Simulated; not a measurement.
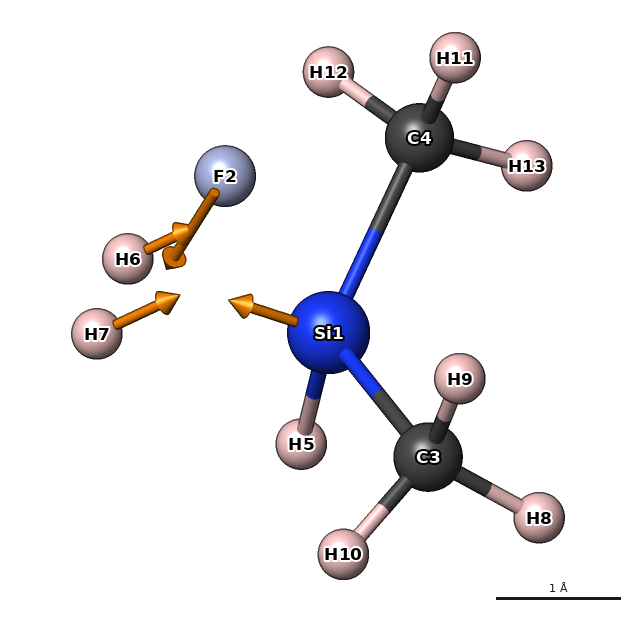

Arrows show the forces on the atoms, 0.5 Å of arrow for 1 eV/Å; forces under a tenth of the largest aren't drawn. Level of theory: PBE0-D4/def2-SVP.

Question: On which atom is the force largest, and how large is it?

Answer: On F2: 2.19 eV/Å.

List the force components in the frame of the picture (x right, y up, z towards the viewer), in eV/Å.

```
atom     Fx     Fy     Fz
 Si1  −1.11   0.36   0.52
  F2  −0.79  −1.26  −1.60
  C3   0.01   0.01   0.00
  C4   0.01  −0.01   0.01
  H5   0.01   0.00   0.00
  H6   0.84   0.40   0.47
  H7   1.06   0.50   0.60
  H8  −0.02   0.00   0.01
  H9   0.00  −0.02   0.00
 H10   0.00   0.01   0.00
 H11   0.00   0.01  −0.01
 H12   0.00   0.00   0.01
 H13  −0.02   0.01   0.00
```

Run time: the PBE0-D4/def2-SVP run behind this (13 atoms in its input) took 7.2 min on 4 threads of AMD EPYC. The host was shared, so the time is rough. The program was a development build.
